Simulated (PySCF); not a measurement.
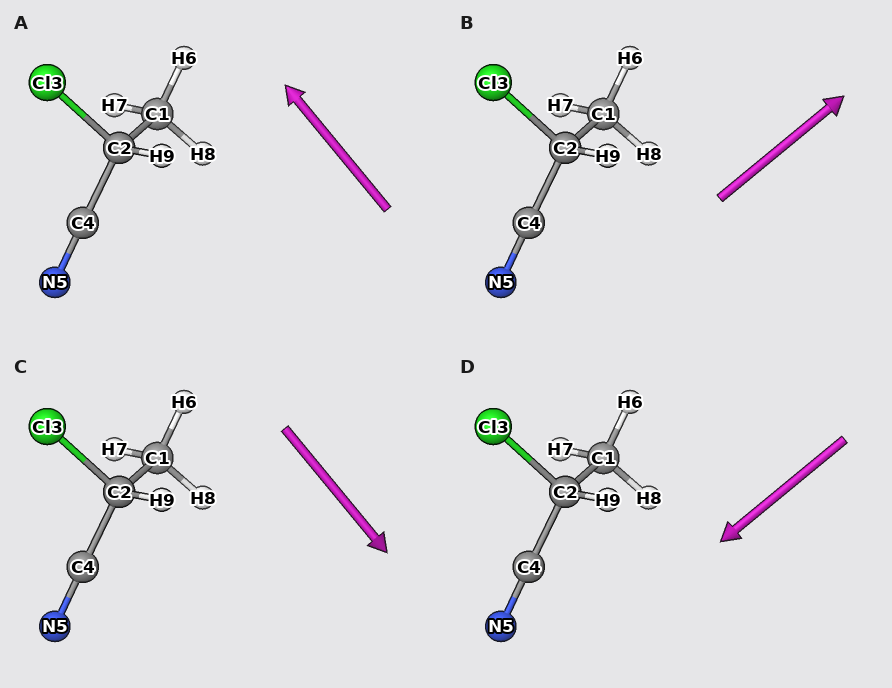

The same molecule four times, each with an arrow. The geometry was computed by an optimisation with PBE0-D3(BJ)/def2-SVP. No frequency run is at hand to confirm it as a minimum. Properties computed with CAM-B3LYP/def2-SVPD, gas phase (PySCF 2.14.0).

### Which arrow points along the dipole moment, from the negative to the positive end?

B. The dipole moment is 3.70 D; it points from the side of N5 to the side of H6 (the outermost atoms at the two ends).

Time and hardware: the TDDFT CAM-B3LYP/def2-SVPD run behind this (9 atoms in its input) took 13 s (wall time) on one thread of Arm Neoverse V2, with a peak memory of 0.61 GiB. The host was shared with other jobs, which can slow a run.
